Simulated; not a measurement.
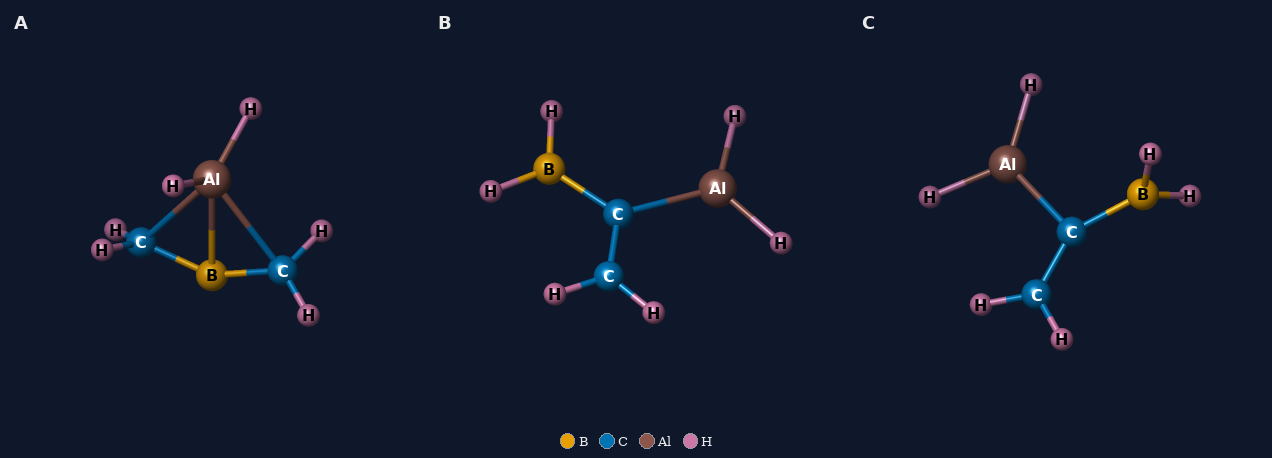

3 stationary structures of one formula. Geometries: PBE0-D4/def2-TZVP. Electronic energies: r2SCAN-D4/def2-TZVPP, without zero-point energy. No frequency run is at hand to confirm each as a minimum. Each is one conformer, not always the lowest.

Question: Which is lowest in energy, and by how much?

Answer: A is lowest; C lies 0.752 eV above it, B lies 0.857 eV above it.

Cost: 3 timed runs behind this (r2SCAN-D4/def2-TZVPP; inputs of 10 atoms) took 6 to 6.5 s of wall time each, on 2 threads of Arm Neoverse V1. The hosts were shared with other jobs. The program was a development build.
